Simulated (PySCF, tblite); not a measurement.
# C₈H₈O₃: deprotonation, part 2 of 4

tblite 0.8.0 and PySCF 2.14.0. Atoms count from 0. Earlier steps stand in the parts before.

## 9. Single point (C₈H₇O₃−, COc1ccc(C(=O)[O-])cc1, multiplicity 1): wB97X-D3(BJ)/ma-def2-SVP

Geometry: PBE0-D3(BJ)/ma-def2-SVP.

The job: settings as JSON, then the geometry in Å.

```
{"job": {"kind": "sp", "xc": "wB97X", "basis": "ma-def2-SVP", "d3": "d3bj", "grid": 2}, "charge": -1, "multiplicity": 1}
C     -3.417877    -0.518637    -0.159894
O     -2.540671     0.223956     0.626008
C     -1.202112     0.149806     0.349744
C     -0.354570     0.897893     1.175131
C      1.019645     0.877462     0.959220
C      1.584574     0.117401    -0.072176
C      3.111261     0.092232    -0.301579
O      3.498963    -0.646825    -1.230780
O      3.779189     0.812988     0.468968
C      0.725769    -0.621465    -0.883286
C     -0.659594    -0.614112    -0.687851
H     -3.206883    -1.603177    -0.105888
H     -4.429274    -0.334704     0.229245
H     -3.384475    -0.212771    -1.222599
H     -0.799653     1.487794     1.980945
H      1.707280     1.452440     1.585734
H      1.184034    -1.210108    -1.682994
H     -1.298625    -1.205212    -1.346854
```

The log of the run:

```text
coarse grid: 16288 points
cycle   1  E = -534.2297593568  dE =  2.375e+00  |g| = 1.150e+00  |ddm| = 1.164e+01
cycle   2  E = -534.1965802321  dE =  3.318e-02  |g| = 1.341e+00  |ddm| = 2.517e+01
cycle   3  E = -534.5163319781  dE = -3.198e-01  |g| = 7.747e-02  |ddm| = 1.844e+01
cycle   4  E = -534.5177174549  dE = -1.385e-03  |g| = 5.011e-02  |ddm| = 7.997e-01
cycle   5  E = -534.5184130793  dE = -6.956e-04  |g| = 1.323e-02  |ddm| = 3.629e-01
cycle   6  E = -534.5184707088  dE = -5.763e-05  |g| = 4.167e-03  |ddm| = 1.296e-01
cycle   7  E = -534.5184780584  dE = -7.350e-06  |g| = 1.625e-03  |ddm| = 5.884e-02
final grid: 160896 points
cycle   8  E = -534.6122956761  dE = -3.053e-05  |g| = 8.371e-03  |ddm| = 1.809e-01
cycle   9  E = -534.6122927111  dE =  2.965e-06  |g| = 9.650e-03  |ddm| = 9.236e-02
cycle  10  E = -534.6123089949  dE = -1.628e-05  |g| = 5.487e-04  |ddm| = 5.513e-02
cycle  11  E = -534.6123090613  dE = -6.637e-08  |g| = 3.429e-04  |ddm| = 5.536e-03
cycle  12  E = -534.6123090954  dE = -3.415e-08  |g| = 1.170e-04  |ddm| = 3.019e-03
cycle  13  E = -534.6123091002  dE = -4.812e-09  |g| = 4.361e-05  |ddm| = 1.128e-03
converged SCF energy = -534.6123091002
```

Run time: 24 s. Hardware: 1 thread of Intel Xeon Platinum 8488C, shared host; peak memory 1.1 GiB.

## 10. Single point (C8H8O3): wB97X-D3(BJ)/ma-def2-SVP in water

Geometry: PBE0-D3(BJ)/ma-def2-SVP.

The job: settings as JSON, then the geometry in Å.

```
{"job": {"kind": "sp", "xc": "wB97X", "basis": "ma-def2-SVP", "d3": "d3bj", "grid": 2, "solvent": "water"}, "charge": 0, "multiplicity": 1}
C     -3.399318    -0.609512    -0.167370
O     -2.512602     0.137375     0.624747
C     -1.197041     0.104024     0.351289
C     -0.371496     0.870347     1.190270
C      0.996910     0.899242     0.982799
C      1.572350     0.165873    -0.067547
C      3.024606     0.172954    -0.339201
O      3.563083    -0.432464    -1.236331
O      3.724427     0.936079     0.518669
C      0.745870    -0.596636    -0.896308
C     -0.630179    -0.634835    -0.697346
H     -3.180281    -1.689177    -0.110564
H     -4.403154    -0.425829     0.233557
H     -3.368646    -0.288577    -1.222223
H     -0.835515     1.435289     2.000148
H      1.635977     1.494832     1.635978
H      4.653312     0.873843     0.253231
H      1.204037    -1.164012    -1.708848
H     -1.250694    -1.237558    -1.359927
```

The log of the run:

```text
final grid: 166264 points
cycle   1  E = -535.1830397240  dE = -1.407e-03  |g| = 2.788e-02  |ddm| = 1.122e+00
cycle   2  E = -535.1831409260  dE = -1.012e-04  |g| = 2.657e-02  |ddm| = 2.598e-01
cycle   3  E = -535.1832751216  dE = -1.342e-04  |g| = 5.756e-03  |ddm| = 6.726e-02
cycle   4  E = -535.1832875467  dE = -1.243e-05  |g| = 2.316e-03  |ddm| = 4.313e-02
cycle   5  E = -535.1832899751  dE = -2.428e-06  |g| = 6.164e-04  |ddm| = 1.624e-02
cycle   6  E = -535.1832901933  dE = -2.181e-07  |g| = 2.550e-04  |ddm| = 2.828e-03
cycle   7  E = -535.1832902416  dE = -4.830e-08  |g| = 1.192e-04  |ddm| = 2.205e-03
cycle   8  E = -535.1832902509  dE = -9.313e-09  |g| = 3.741e-05  |ddm| = 7.648e-04
converged SCF energy = -535.1832902509
```

Wall time 25 s (1 thread of Intel Xeon Platinum 8488C, shared host); peak memory 1.5 GiB.

## 11. Single point (C₈H₇O₃−, COc1ccc(C(=O)[O-])cc1, multiplicity 1): wB97X-D3(BJ)/ma-def2-SVP in water

Geometry: PBE0-D3(BJ)/ma-def2-SVP.

The job: settings as JSON, then the geometry in Å.

```
{"job": {"kind": "sp", "xc": "wB97X", "basis": "ma-def2-SVP", "d3": "d3bj", "grid": 2, "solvent": "water"}, "charge": -1, "multiplicity": 1}
C     -3.417877    -0.518637    -0.159894
O     -2.540671     0.223956     0.626008
C     -1.202112     0.149806     0.349744
C     -0.354570     0.897893     1.175131
C      1.019645     0.877462     0.959220
C      1.584574     0.117401    -0.072176
C      3.111261     0.092232    -0.301579
O      3.498963    -0.646825    -1.230780
O      3.779189     0.812988     0.468968
C      0.725769    -0.621465    -0.883286
C     -0.659594    -0.614112    -0.687851
H     -3.206883    -1.603177    -0.105888
H     -4.429274    -0.334704     0.229245
H     -3.384475    -0.212771    -1.222599
H     -0.799653     1.487794     1.980945
H      1.707280     1.452440     1.585734
H      1.184034    -1.210108    -1.682994
H     -1.298625    -1.205212    -1.346854
```

The log of the run:

```text
final grid: 160896 points
cycle   1  E = -534.7166144155  dE = -6.230e-03  |g| = 4.533e-02  |ddm| = 5.489e+00
cycle   2  E = -534.7173963574  dE = -7.819e-04  |g| = 3.037e-02  |ddm| = 1.035e+00
cycle   3  E = -534.7176713098  dE = -2.750e-04  |g| = 1.033e-02  |ddm| = 2.138e-01
cycle   4  E = -534.7177426107  dE = -7.130e-05  |g| = 2.996e-03  |ddm| = 2.085e-01
cycle   5  E = -534.7177466993  dE = -4.089e-06  |g| = 1.047e-03  |ddm| = 2.123e-02
cycle   6  E = -534.7177473611  dE = -6.618e-07  |g| = 5.117e-04  |ddm| = 1.860e-02
cycle   7  E = -534.7177475006  dE = -1.396e-07  |g| = 1.429e-04  |ddm| = 6.833e-03
cycle   8  E = -534.7177475147  dE = -1.401e-08  |g| = 7.658e-05  |ddm| = 1.151e-03
cycle   9  E = -534.7177475174  dE = -2.740e-09  |g| = 3.237e-05  |ddm| = 5.709e-04
converged SCF energy = -534.7177475174
```

Wall time 25 s (1 thread of Intel Xeon Platinum 8488C, shared host); peak memory 1.4 GiB.

## 12. Relaxing the molecule with GFN2-xTB

This step treats C8H7O3−, `[CH2-]Oc1ccc(C(=O)O)cc1`.

The job: settings as JSON, then the geometry in Å.

```
{"job": {"kind": "relax", "xc": "GFN2-xTB", "basis": "xTB"}, "charge": -1, "multiplicity": 1}
C     -3.383100    -0.615600    -0.172700
O     -2.523300     0.146000     0.601700
C     -1.179600     0.096400     0.354500
C     -0.374000     0.885000     1.169700
C      0.993700     0.895400     0.994100
C      1.561400     0.164100    -0.076300
C      3.025000     0.178800    -0.350200
O      3.574500    -0.423400    -1.231300
O      3.733400     0.929200     0.517400
C      0.736500    -0.599300    -0.891000
C     -0.637100    -0.638800    -0.704200
H     -4.411600    -0.432500     0.233400
H     -3.379800    -0.286200    -1.205600
H     -0.828100     1.433400     1.991300
H      1.628500     1.511800     1.636500
H      4.646900     0.875800     0.274200
H      1.205200    -1.157800    -1.705800
H     -1.254200    -1.249000    -1.363400
```

The log of the run:

```text
step      E/eV     max force
  0    -899.09029    3.595
  1    -899.27564    2.374
  2    -899.34744    0.391
  3    -899.35752    0.272
  4    -899.37116    0.244
  5    -899.37887    0.185
  6    -899.38201    0.173
  7    -899.38525    0.180
  8    -899.38930    0.184
  9    -899.39364    0.176
 10    -899.39767    0.154
 11    -899.40224    0.161
 12    -899.40802    0.205
 13    -899.41459    0.219
 14    -899.42059    0.197
 15    -899.42606    0.177
 16    -899.43165    0.192
 17    -899.43723    0.194
 18    -899.44175    0.162
 19    -899.44514    0.143
 20    -899.44688    0.179
 21    -899.44899    0.127
 22    -899.45030    0.076
 23    -899.45181    0.072
 24    -899.45237    0.073
 25    -899.45337    0.074
 26    -899.45403    0.074
 27    -899.45512    0.073
 28    -899.45625    0.078
 29    -899.45711    0.053
 30    -899.45757    0.043
 31    -899.45791    0.052
 32    -899.45833    0.074
 33    -899.45880    0.065
 34    -899.45911    0.040
 35    -899.45929    0.036
 36    -899.45947    0.033
 37    -899.45965    0.039
 38    -899.45978    0.026
 39    -899.45985    0.021
 40    -899.45991    0.022
 41    -899.45998    0.023
 42    -899.46005    0.022
 43    -899.46011    0.017
 44    -899.46017    0.024
 45    -899.46022    0.024
 46    -899.46027    0.013
 47    -899.46029    0.009
```

Along the way: (not every step is listed)

```
step  energy from step 0 (eV)  largest force (eV/Å)
   0                   0.0000                3.5953
   1                  -0.1853                2.3743
   2                  -0.2572                0.3905
   3                  -0.2672                0.2717
   4                  -0.2809                0.2436
   5                  -0.2886                0.1851
   6                  -0.2917                0.1727
   7                  -0.2950                0.1804
   8                  -0.2990                0.1845
  11                  -0.3120                0.1610
  14                  -0.3303                0.1974
  17                  -0.3469                0.1938
  20                  -0.3566                0.1786
  23                  -0.3615                0.0724
  26                  -0.3637                0.0743
  29                  -0.3668                0.0534
  32                  -0.3680                0.0744
  35                  -0.3690                0.0357
  38                  -0.3695                0.0262
  41                  -0.3697                0.0235
  42                  -0.3698                0.0221
  43                  -0.3698                0.0172
  44                  -0.3699                0.0242
  45                  -0.3699                0.0237
  46                  -0.3700                0.0135
  47                  -0.3700                0.0091
```

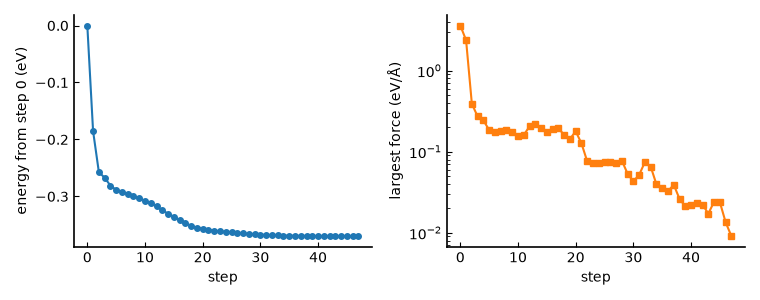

Energy and force, step by step.

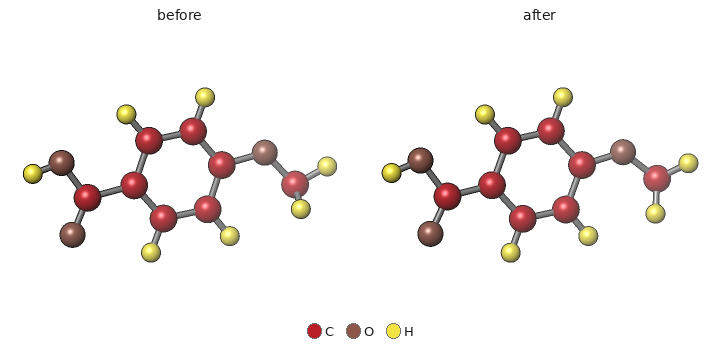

Before and after, at one scale.

Close pairs (by a distance rule), those that changed most:

```
  bond  before (Å)  after (Å)  change (Å)
 C5–C6       1.489      1.417      -0.072
 O1–C2       1.367      1.313      -0.054
 C6–O8       1.348      1.395      +0.047
 C2–C3       1.391      1.425      +0.034
 C6–O7       1.200      1.234      +0.034
C0–H11       1.121      1.090      -0.031
 C5–C9       1.388      1.417      +0.029
C9–C10       1.387      1.361      -0.026
```

The final coordinates are the input of the step that follows.

## 13. Harmonic vibrations with GFN2-xTB

The job: settings as JSON, then the geometry in Å.

```
{"job": {"kind": "ir", "xc": "GFN2-xTB", "basis": "xTB"}, "charge": -1, "multiplicity": 1}
C     -3.497958    -0.564192    -0.034099
O     -2.502597     0.168762     0.587638
C     -1.217839     0.105048     0.324032
C     -0.351610     0.833863     1.189574
C      0.991455     0.867219     0.990167
C      1.592753     0.169939    -0.090229
C      2.988604     0.193935    -0.335611
O      3.606677    -0.373603    -1.240471
O      3.727395     0.962230     0.564259
C      0.733796    -0.571540    -0.938657
C     -0.612522    -0.611154    -0.746166
H     -4.435577    -0.023379     0.094236
H     -3.308782    -0.822677    -1.075908
H     -0.807078     1.368314     2.013711
H      1.628056     1.431576     1.656904
H      4.647027     0.892203     0.275736
H      1.187914    -1.117239    -1.754966
H     -1.235307    -1.196233    -1.407877
```

The log of the run:

```text
mode    cm-1     km/mol
  1      69.4      1.81
  2      96.4      2.77
  3     148.4      3.48
  4     168.9      1.93
  5     239.1      4.51
  6     260.1      1.54
  7     318.1      0.41
  8     330.1      1.90
  9     394.5      0.12
 10     423.8      8.28
 11     456.3     21.97
 12     494.9     94.69
 13     513.5      3.38
 14     555.4     48.61
 15     602.3      2.56
 16     619.4     21.21
 17     667.9     95.29
 18     702.1    128.76
 19     774.8    855.65
 20     785.1    806.69
 21     817.6     26.17
 22     822.4     31.67
 23     895.9      0.31
 24     905.5      0.62
 25     967.4    127.34
 26    1024.7    424.94
 27    1066.4    109.94
 28    1124.6      4.73
 29    1148.7    136.75
 30    1175.5     37.03
 31    1196.6      8.08
 32    1265.0     18.04
 33    1281.4    225.22
 34    1333.1      3.69
 35    1371.0     35.54
 36    1441.1      2.16
 37    1452.7    103.20
 38    1472.9     35.87
 39    1507.8     43.92
 40    1621.7    113.06
 41    1674.8   1547.73
 42    2930.4    358.09
 43    2945.8    301.91
 44    3042.2     65.94
 45    3056.4     19.73
 46    3070.6    160.55
 47    3073.3      9.56
 48    3508.6     15.72
ZPE 333.846  H(298)-E 362.824  G(298)-E 242.348 kJ/mol  S 404.08 J/(mol K)
```

Which atoms move in the most intense modes:

```
cm⁻¹  km/mol                                  atoms
 775   855.6  H11 19 %, H17 18 %, H12 14 %, C0 13 %
 785   806.7  H17 15 %, H11 15 %, H12 14 %, C0 11 %
1025   424.9                       C6 33 %, O8 22 %
1281   225.2             C6 22 %, C5 19 %, H17 17 %
1675  1547.7                       C6 64 %, O7 25 %
2930   358.1                     H12 78 %, H11 18 %
2946   301.9                     H11 76 %, H12 15 %
3071   160.6                     H14 61 %, H17 22 %
```

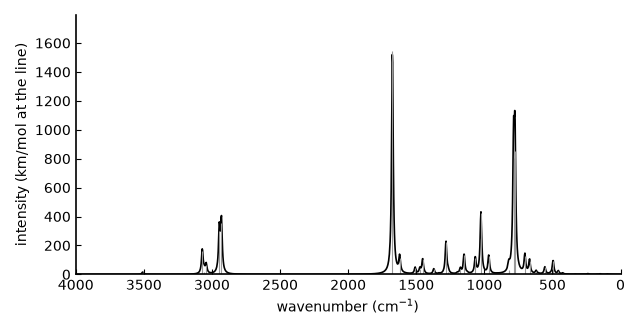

The infrared spectrum from these modes, unscaled. Lines are broadened to a width of 14 cm⁻¹ (Lorentzian).

## 14. Geometry optimisation at PBE0-D3(BJ)/ma-def2-SVP

This step treats C8H7O3−, `[CH2-]Oc1ccc(C(=O)O)cc1`.

Settings changed since step 13:

```diff
@@ -1,2 +1,2 @@
-{"job": {"kind": "ir", "xc": "GFN2-xTB", "basis": "xTB"}, "charge": -1, "multiplicity": 1}
+{"job": {"xc": "PBE0", "basis": "ma-def2-SVP", "d3": "d3bj", "grid": 1, "kind": "geom"}, "charge": -1, "multiplicity": 1}
 C     -3.497958    -0.564192    -0.034099
```

The log of the run:

```text
step   0  E = -533.76528020  max force = 0.032285
step   1  E = -533.76849824  max force = 0.005195
step   2  E = -533.76892367  max force = 0.004814
step   3  E = -533.76914191  max force = 0.004531
step   4  E = -533.76930453  max force = 0.002996
step   5  E = -533.76933884  max force = 0.001618
step   6  E = -533.76936853  max force = 0.001554
step   7  E = -533.76938590  max force = 0.000657
step   8  E = -533.76938991  max force = 0.000369
optimisation converged
```

It took 3.7 min on 1 thread of Intel Xeon Platinum 8488C, shared host; peak memory 1.1 GiB.

Step by step:

```
step  energy from step 0 (eV)  largest force component (eV/Å)
   0                   0.0000                          1.6602
   1                  -0.0876                          0.2671
   2                  -0.0991                          0.2475
   3                  -0.1051                          0.2330
   4                  -0.1095                          0.1541
   5                  -0.1104                          0.0832
   6                  -0.1112                          0.0799
   7                  -0.1117                          0.0338
   8                  -0.1118                          0.0190
```

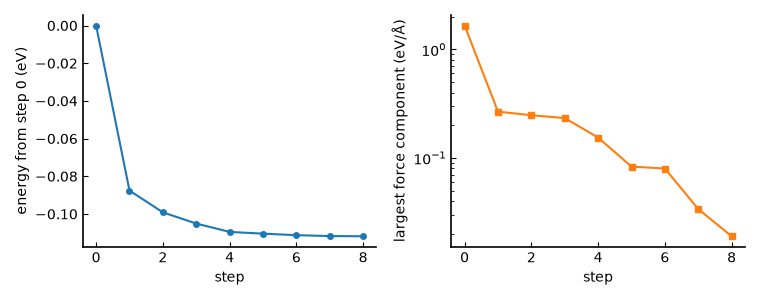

Energy and largest force along the relaxation.

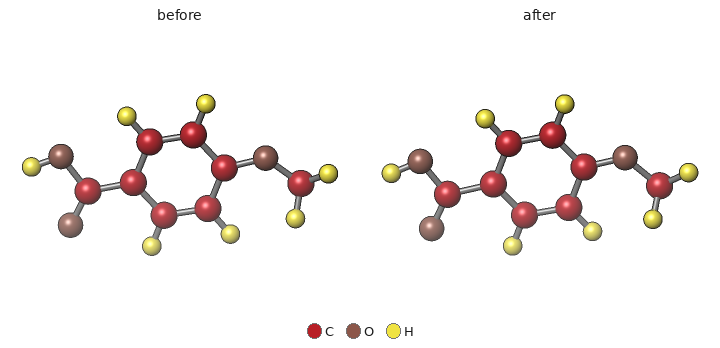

Before and after, at one scale.

Distances of close pairs at the start and the end, largest changes first:

```
  bond  before (Å)  after (Å)  change (Å)
 C0–O1       1.384      1.422      +0.039
 C5–C6       1.417      1.445      +0.027
 C6–O8       1.395      1.368      -0.027
C9–C10       1.361      1.380      +0.020
C0–H12       1.090      1.108      +0.018
 C3–C4       1.358      1.376      +0.018
 O1–C2       1.313      1.300      -0.013
C0–H11       1.090      1.102      +0.012
```

The next job starts from the end point, and lists it.

```
                         at the end point                value
  point group (found at 0.08 Å tolerance)                   C1
rotational constants (GHz, main isotopes)  3.546, 0.576, 0.496
```

## 15. Single point (C₈H₇O₃−, [CH2-]Oc1ccc(C(=O)O)cc1, multiplicity 1): wB97X-D3(BJ)/ma-def2-SVP

Geometry: PBE0-D3(BJ)/ma-def2-SVP.

The job: settings as JSON, then the geometry in Å.

```
{"job": {"kind": "sp", "xc": "wB97X", "basis": "ma-def2-SVP", "d3": "d3bj", "grid": 2}, "charge": -1, "multiplicity": 1}
C     -3.449041    -0.659219    -0.041872
O     -2.486857     0.126471     0.650929
C     -1.213605     0.101713     0.390408
C     -0.348480     0.888335     1.200709
C      1.004976     0.933970     0.957043
C      1.581110     0.182234    -0.103020
C      2.993821     0.203997    -0.403970
O      3.564602    -0.392505    -1.308004
O      3.735354     0.989234     0.435654
C      0.722712    -0.621806    -0.883450
C     -0.638475    -0.672218    -0.659189
H     -4.417728    -0.203371     0.220145
H     -3.278843    -0.577161    -1.133795
H     -0.795805     1.465224     2.014003
H      1.651529     1.553338     1.582280
H      4.639126     0.899858     0.106721
H      1.170713    -1.220015    -1.681500
H     -1.285945    -1.317570    -1.252148
```

The log of the run:

```text
coarse grid: 16288 points
cycle   1  E = -534.1891258270  dE =  2.461e+00  |g| = 1.039e+00  |ddm| = 1.327e+01
cycle   2  E = -534.1076770939  dE =  8.145e-02  |g| = 1.319e+00  |ddm| = 1.853e+01
cycle   3  E = -534.4288590179  dE = -3.212e-01  |g| = 1.436e-01  |ddm| = 9.108e+00
cycle   4  E = -534.4327863891  dE = -3.927e-03  |g| = 7.404e-02  |ddm| = 8.913e-01
cycle   5  E = -534.4340295668  dE = -1.243e-03  |g| = 1.471e-02  |ddm| = 7.123e-01
cycle   6  E = -534.4341201545  dE = -9.059e-05  |g| = 5.737e-03  |ddm| = 7.501e-01
cycle   7  E = -534.4341391591  dE = -1.900e-05  |g| = 2.519e-03  |ddm| = 4.881e-01
cycle   8  E = -534.4341439549  dE = -4.796e-06  |g| = 1.337e-03  |ddm| = 3.337e-01
final grid: 160896 points
cycle   9  E = -534.5274852578  dE = -3.080e-05  |g| = 8.076e-03  |ddm| = 4.125e-01
cycle  10  E = -534.5274810570  dE =  4.201e-06  |g| = 9.743e-03  |ddm| = 1.398e-01
cycle  11  E = -534.5274978254  dE = -1.677e-05  |g| = 7.825e-04  |ddm| = 2.979e-02
cycle  12  E = -534.5274979745  dE = -1.491e-07  |g| = 3.196e-04  |ddm| = 3.983e-02
cycle  13  E = -534.5274980284  dE = -5.393e-08  |g| = 8.842e-05  |ddm| = 3.579e-02
cycle  14  E = -534.5274980360  dE = -7.574e-09  |g| = 5.948e-05  |ddm| = 1.349e-02
converged SCF energy = -534.5274980360
```

Wall time 25 s (1 thread of Intel Xeon Platinum 8488C, shared host); peak memory 1.1 GiB.

## 16. Single point (C₈H₇O₃ radical): wB97X-D3(BJ)/ma-def2-SVP

Geometry: PBE0-D3(BJ)/ma-def2-SVP, that of another charge or spin state.

Settings changed since step 15:

```diff
@@ -1,2 +1,2 @@
-{"job": {"kind": "sp", "xc": "wB97X", "basis": "ma-def2-SVP", "d3": "d3bj", "grid": 2}, "charge": -1, "multiplicity": 1}
+{"job": {"kind": "sp", "xc": "wB97X", "basis": "ma-def2-SVP", "d3": "d3bj", "grid": 2}, "charge": 0, "multiplicity": 2}
 C     -3.449041    -0.659219    -0.041872
```

The log of the run:

```text
final grid: 160896 points
cycle   1  E = -534.4524695201  dE = -3.710e-02  |g| = 2.160e-01  |ddm| = 6.662e+00
cycle   2  E = -534.4647654130  dE = -1.230e-02  |g| = 1.646e-01  |ddm| = 1.297e+00
cycle   3  E = -534.4793192582  dE = -1.455e-02  |g| = 2.868e-02  |ddm| = 8.472e-01
cycle   4  E = -534.4798924481  dE = -5.732e-04  |g| = 1.028e-02  |ddm| = 1.316e-01
cycle   5  E = -534.4801911748  dE = -2.987e-04  |g| = 5.859e-03  |ddm| = 1.688e-01
cycle   6  E = -534.4802379509  dE = -4.678e-05  |g| = 2.174e-03  |ddm| = 5.035e-02
cycle   7  E = -534.4802466192  dE = -8.668e-06  |g| = 1.253e-03  |ddm| = 2.071e-02
cycle   8  E = -534.4802489817  dE = -2.362e-06  |g| = 6.283e-04  |ddm| = 9.092e-03
cycle   9  E = -534.4802497069  dE = -7.252e-07  |g| = 2.805e-04  |ddm| = 5.308e-03
cycle  10  E = -534.4802498649  dE = -1.580e-07  |g| = 1.355e-04  |ddm| = 2.450e-03
cycle  11  E = -534.4802499195  dE = -5.461e-08  |g| = 7.986e-05  |ddm| = 1.104e-03
cycle  12  E = -534.4802499425  dE = -2.301e-08  |g| = 5.535e-05  |ddm| = 5.287e-04
cycle  13  E = -534.4802499575  dE = -1.502e-08  |g| = 3.939e-05  |ddm| = 3.600e-04
cycle  14  E = -534.4802499659  dE = -8.368e-09  |g| = 2.960e-05  |ddm| = 2.818e-04
converged SCF energy = -534.4802499659
```

It took 53 s on 1 thread of Intel Xeon Platinum 8488C, shared host; peak memory 1.4 GiB.

## 17. Single point (C₈H₇O₃−, [CH2-]Oc1ccc(C(=O)O)cc1, multiplicity 1): wB97X-D3(BJ)/ma-def2-SVP in water

Geometry: PBE0-D3(BJ)/ma-def2-SVP.

Settings changed since step 16:

```diff
@@ -1,2 +1,2 @@
-{"job": {"kind": "sp", "xc": "wB97X", "basis": "ma-def2-SVP", "d3": "d3bj", "grid": 2}, "charge": 0, "multiplicity": 2}
+{"job": {"kind": "sp", "xc": "wB97X", "basis": "ma-def2-SVP", "d3": "d3bj", "grid": 2, "solvent": "water"}, "charge": -1, "multiplicity": 1}
 C     -3.449041    -0.659219    -0.041872
```

The log of the run:

```text
final grid: 160896 points
cycle   1  E = -534.6176469761  dE = -4.799e-03  |g| = 4.836e-02  |ddm| = 1.186e+01
cycle   2  E = -534.6185309557  dE = -8.840e-04  |g| = 3.900e-02  |ddm| = 1.952e+00
cycle   3  E = -534.6190252126  dE = -4.943e-04  |g| = 1.395e-02  |ddm| = 4.351e-01
cycle   4  E = -534.6192135227  dE = -1.883e-04  |g| = 6.816e-03  |ddm| = 4.681e-01
cycle   5  E = -534.6192938648  dE = -8.034e-05  |g| = 2.635e-03  |ddm| = 3.313e-01
cycle   6  E = -534.6193059955  dE = -1.213e-05  |g| = 1.469e-03  |ddm| = 7.823e-02
cycle   7  E = -534.6193078591  dE = -1.864e-06  |g| = 4.808e-04  |ddm| = 2.701e-02
cycle   8  E = -534.6193080148  dE = -1.557e-07  |g| = 1.922e-04  |ddm| = 7.052e-03
cycle   9  E = -534.6193080382  dE = -2.339e-08  |g| = 6.320e-05  |ddm| = 3.087e-03
cycle  10  E = -534.6193080420  dE = -3.788e-09  |g| = 3.346e-05  |ddm| = 1.334e-03
converged SCF energy = -534.6193080420
```

Wall time 28 s (1 thread of Intel Xeon Platinum 8488C, shared host); peak memory 1.4 GiB.

[end of part 2 of 4]
